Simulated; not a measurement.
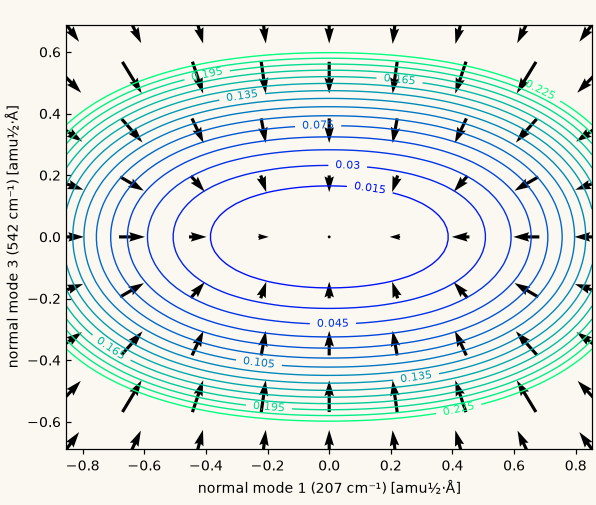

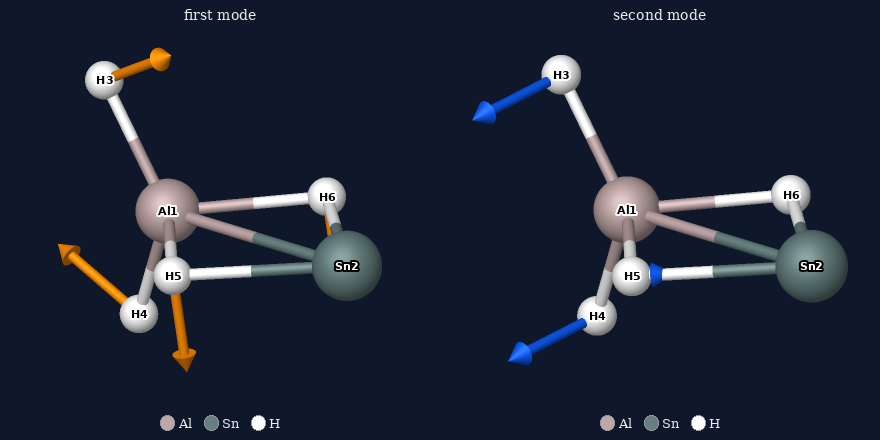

Energy landscape of AlH₄Sn, spin multiplicity 2. Coordinates scanned: (1) normal mode 1 (207 cm⁻¹); (2) normal mode 3 (542 cm⁻¹). Nothing is relaxed (straight displacements along the two mass-weighted modes). The grid has 9 × 9 points; 45 points were computed and 36 follow by symmetry. Points are written as (first, second). All energies are given in eV relative to the lowest grid point. Theory: UKS r2SCAN-D4/def2-TZVP.

Drawn: contour lines labelled in eV (none above 0.225), arrows along the force (downhill), their lengths compressed. Between grid points the surface is interpolated. The second picture is the structure at the lowest point

Q: Summarise what can be read from the map.

A: The lowest grid point is at (0.000 amu½·Å, 0.000 amu½·Å). It is the only kind of minimum in the scanned range. The highest grid point, (0.853 amu½·Å, −0.689 amu½·Å), lies 0.495 eV above the lowest.

The input of one point:

```yaml
crystal:
  periodic: [false, false, false]
  atoms:
    - { symbol: Al, position_ang: [-0.027958, -0.642118, 0.15859] }
    - { symbol: Sn, position_ang: [0.092146, 2.119037, -0.523466] }
    - { symbol: H, position_ang: [0.986806, -1.177141, 1.24857] }
    - { symbol: H, position_ang: [-1.105138, -1.536849, -0.578422] }
    - { symbol: H, position_ang: [0.800489, 0.377848, -0.990826] }
    - { symbol: H, position_ang: [-0.746347, 0.859232, 0.685555] }
magnetization:
  spin_polarized: true
  initial_magnetization: 1
basis:
  gaussian: { orbitals: def2-TZVP }
hamiltonian:
  xc: r2scan
  dispersion: d4
output:
  forces: true
```

The whole map (45 points run) took 10 min on 1 thread of Arm Neoverse V1 (shared host).
